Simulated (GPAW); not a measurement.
# Where the electrons go in SnSe₂

SnSe₂, trigonal, space group P3̄m1 (No. 164); a = 3.897 Å and c = 6.864 Å. Plotted is the density by PBE in GPAW (a 450 eV cutoff and 6 × 6 × 3 k-points) minus the superposed densities of free spherical atoms, in a plane that holds the shortest Sn–Se distance. The geometry is the one relaxed with PBE. Red marks more electrons than in the free atoms, blue fewer; grey discs hide the 0.65 Å about each nucleus in or near the plane.

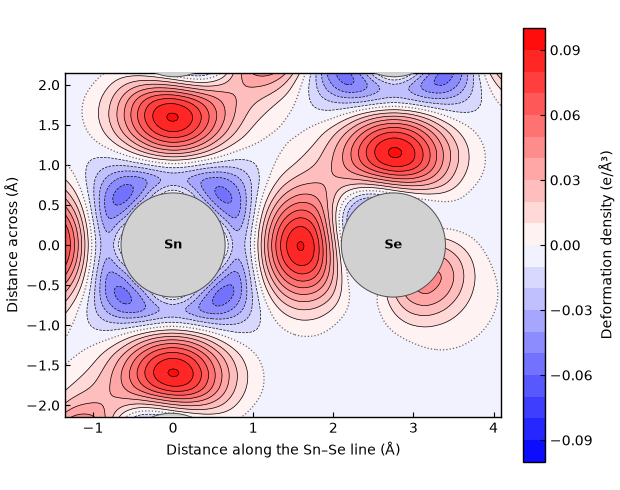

Sn and Se are 2.75 Å apart, and the deformation density between them is highest about halfway, at 0.097 e/Å³. Counted over the region closer to an atom than to any other, the charges are Se −0.14 e and Sn +0.28 e (positive where electrons were lost). Charges counted in this way are much smaller than oxidation numbers.

Values given without a source come from calculations.

Cost of the run (GPAW, SCF and density, PBE, SnSe2, 3 atoms, k-mesh 6×6×3, cutoff 450 eV): 5.3 s of wall time on 4 MPI ranks of Arm Neoverse V2, shared host.
